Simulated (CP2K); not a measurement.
# 80SiO₂–20Na₂O (mol %) glass: how the network is joined

An 80SiO₂–20Na₂O (mol %) glass at 2.46 g/cm³. 75 atoms were held at 4000 K as a melt, then quenched to 300 K at 800 K/ps, with the pair potential of Pedone and co-workers (2006). After that cell and atoms were relaxed with PBE in CP2K, which took the density from 2.38 to 2.46 g/cm³.

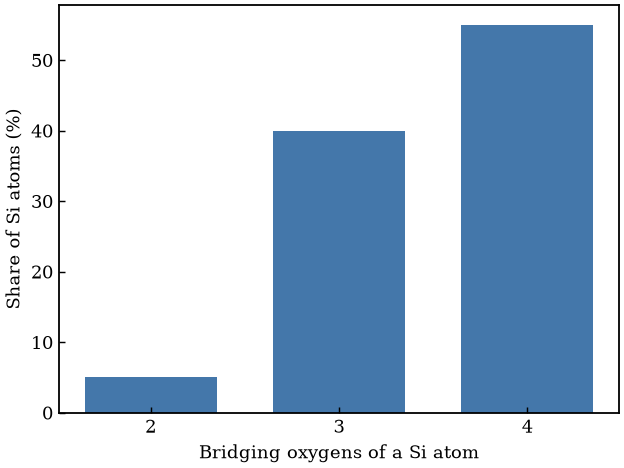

All 20 Si atoms have four oxygen neighbours. Bonds to Na aren't counted here. An oxygen bridges where it is bound to two or more Si atoms: 35 of the 45 oxygens do, 10 hang on one such atom. On average a Si atom has 3.50 bridging oxygens. The composition alone fixes this mean: with 45 oxygens for 20 fourfold Si atoms and no oxygen left over, it has to be 8 − 2 × 45/20 = 3.50. The spread about it is the melt's doing. Neighbouring units (each a Si atom with its oxygens) share one corner each, never an edge.

Values given without a source come from calculations.

The run (CP2K, relaxation, PBE, Na2Si4O9, 75 atoms, k-mesh 1×1×1, basis DZVP-MOLOPT-SR-GTH) took 42 min on 8 MPI ranks of Intel Xeon at 2.70GHz, shared host.
